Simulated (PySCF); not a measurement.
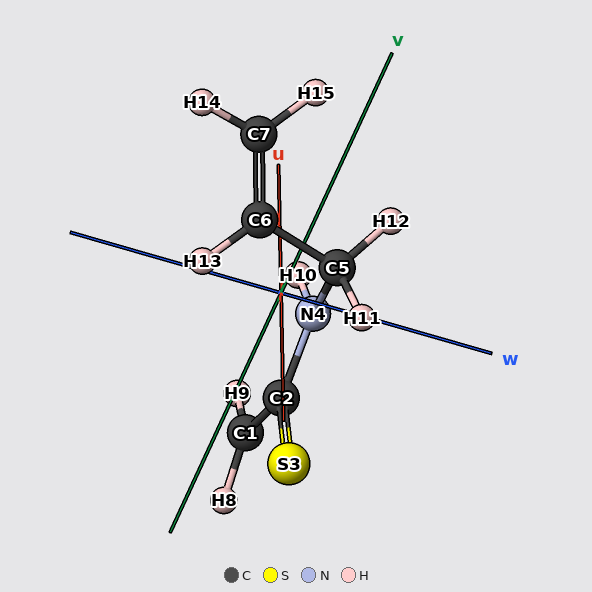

The lines u, v and w are the principal axes of the g tensor. The species is neutral and a spin doublet. The computed structure is the end point of a GFN2-xTB optimisation. No frequency run is at hand to confirm it as a minimum. Properties computed with UKS B3LYP, pcH-1 on C H N S, non-relativistic, mean-field spin-orbit, GIAO (PySCF 2.14.0). The run warned: orbitally degenerate or nearly so: second-order g, spin-orbit hyperfine and D do not apply.

> Along which axis does g lie farthest from the free-electron value?

Along u (nearly parallel to the C2–S3 bond): the shift is 69166 ppm.

Give the principal values and shifts.

| axis | g | shift (ppm) |
| --- | --- | --- |
| u | 2.07149 | 69166 |
| v | 2.00918 | 6856 |
| w | 2.00215 | −166 |

Run time: the PySCF run behind this (15 atoms in its input) took 1.8 min of wall time on one thread of Arm Neoverse N1, with a peak memory of 1.1 GiB. The host was shared, so the time is rough.
